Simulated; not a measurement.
# r2SCAN0/aug-cc-pVTZ run of LiBr (SMILES [Li][Br])

What is the electronic atomisation energy of LiBr at r2SCAN0/aug-cc-pVTZ? 

The results are computed with an electronic-structure code.

24 further runs of the same task are left out: 24 set aside as unsound or not needed.

## Step 1: The system as given

The species is LiBr (2 atoms), meant as a singlet with charge 0. SMILES: `[Li][Br]`. The shape is that of a PBE0-D4/def2-TZVP optimisation.

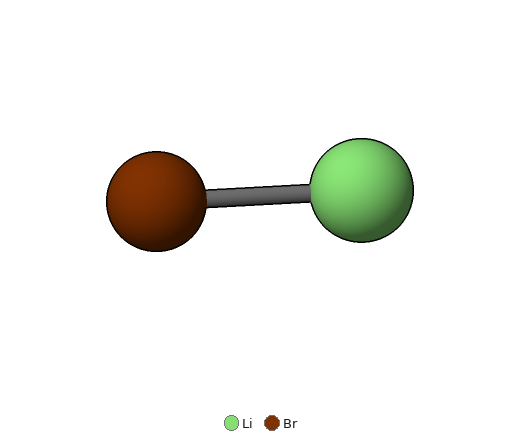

The structure, seen from a chosen angle (lithium green, bromine brown).

## Step 2: The energy at r2SCAN0/aug-cc-pVTZ

Contents of job.yaml:

```yaml
crystal:
  periodic: [false, false, false]
  atoms:
    - {symbol: Li, position_ang: [-0.910300, 0.277700, -0.476100]}
    - {symbol: Br, position_ang: [0.939700, -0.337900, 0.480100]}
basis:
  gaussian: {orbitals: aug-cc-pVTZ}
total_charge: 0
output: {orbitals: {seedname: orbitals}}
accuracy: high
hamiltonian: {xc: {name: r2SCAN0}}
```

Started as:

```sh
$ dft run job.yaml --threads 1 --pin off --max-ram 3480MiB --events-out events.jsonl --progress --plain --runs-dir runs
```

Log:

```text
Warning: RAYON_NUM_THREADS=1 ignored (pool sized by the plan → 1); use --threads N
Functional definition: r2SCAN0
  name "r2SCAN0"
  parameter a = 0.25
  parameter k0 = 0.174
  parameter k1 = 0.065
  parameter a1 = 4.9479
  exchange = (1 - a)*r2scan_x(k0 = k0, k1 = k1, a1 = a1) + a*exact_x
  correlation = r2scan_c
1260 factors; integrals over basis functions are off by at most 3.8e-9 eV
mean field evaluation 1: about -70252.9280 eV, gradient 1.6e1 eV
mean field evaluation 2: about -70253.2543 eV, gradient 1.7e1 eV
mean field evaluation 4: about -70253.8041 eV, gradient 2.7e-1 eV
mean field evaluation 8: about -70253.8396 eV, gradient 5.6e-3 eV
mean field evaluation 16: about -70253.8396 eV, gradient 5.8e-7 eV
mean field -70253.83963326 eV, -2581.7809867596 hartree, gradient 1.9e-8 eV, S^2 0.000000; 0 other end points of the search recorded, 0 dependent functions left out
reference -70253.83963449 eV, -2581.7809868046 hartree; 19, 19 occupied and 86, 86 virtual orbitals, 1260 factors
Total energy: -70253.83963449 eV, -2581.7809868046 hartree
```

Run time: 13 s. Hardware: 1 thread of Arm Neoverse V2, shared host; peak memory 0.28 GiB.

## Step 3: The Br atom, same level

Contents of molecule.yaml:

```yaml
basis:
  gaussian:
    orbitals: aug-cc-pVTZ
crystal:
  periodic: [false, false, false]
  atoms:
    - {symbol: Br, position_ang: [0.000000, 0.000000, 0.000000]}
magnetization:
  spin_polarized: true
  initial_magnetization: 1
accuracy: high
hamiltonian:
  xc: {name: r2SCAN0}
```

Started as:

```sh
$ dft run molecule.yaml --threads 1 --pin off --max-ram 3480MiB --events-out events.jsonl --progress --plain --runs-dir runs
```

Log, cut to the lines that bear on the results:

```text
Warning: RAYON_NUM_THREADS=1 ignored (pool sized by the plan → 1); use --threads N
[... 8 set-up lines as earlier in the session ...]
591 factors; integrals over basis functions are off by at most 4.1e-9 eV
mean field evaluation 1: about -70045.8254 eV, gradient 4.4e0 eV
mean field evaluation 2: about -70045.9392 eV, gradient 9.2e-1 eV
mean field evaluation 4: about -70045.9397 eV, gradient 9.5e-1 eV
mean field evaluation 8: about -70045.9456 eV, gradient 1.6e-2 eV
mean field evaluation 16: about -70045.9456 eV, gradient 1.9e-7 eV
mean field -70045.94557555 eV, -2574.1410210542 hartree, gradient 1.5e-8 eV, S^2 0.755340; 0 other end points of the search recorded, 0 dependent functions left out
reference -70045.94557727 eV, -2574.1410211176 hartree; 18, 17 occupied and 41, 42 virtual orbitals, 591 factors
Total energy: -70045.94557727 eV, -2574.1410211176 hartree
```

Wall time 7.2 s (1 thread of Arm Neoverse V2, shared host); peak memory 0.19 GiB.

## Step 4: The Li atom, same level

Contents of job.yaml:

```yaml
crystal:
  periodic: [false, false, false]
  atoms:
    - {symbol: Li, position_ang: [0.000000, 0.000000, 0.000000]}
basis:
  gaussian:
    orbitals: aug-cc-pVTZ
total_charge: 0
magnetization:
  spin_polarized: true
  initial_magnetization: 1
hamiltonian:
  xc: {name: r2SCAN0}
accuracy: high
```

Run the same way, it converges to -7.47893 Eh (log not shown).

## Step 5: Summary of results

Level: r2SCAN0/aug-cc-pVTZ.

```
                     quantity           value
       molecule: total energy  -2581.78099 Eh
        molecule: HOMO energy        -7.00 eV
        molecule: LUMO energy        -0.93 eV
      molecule: HOMO–LUMO gap         6.07 eV
        Br atom: total energy  -2574.14102 Eh
                Br atom: ⟨S²⟩           0.755
        Li atom: total energy     -7.47893 Eh
                Li atom: ⟨S²⟩           0.750
electronic atomisation energy        4.382 eV
```

What this shows: Taking the molecule apart into free atoms costs 4.38 eV (101 kcal/mol), before zero-point energy and without spin-orbit coupling.
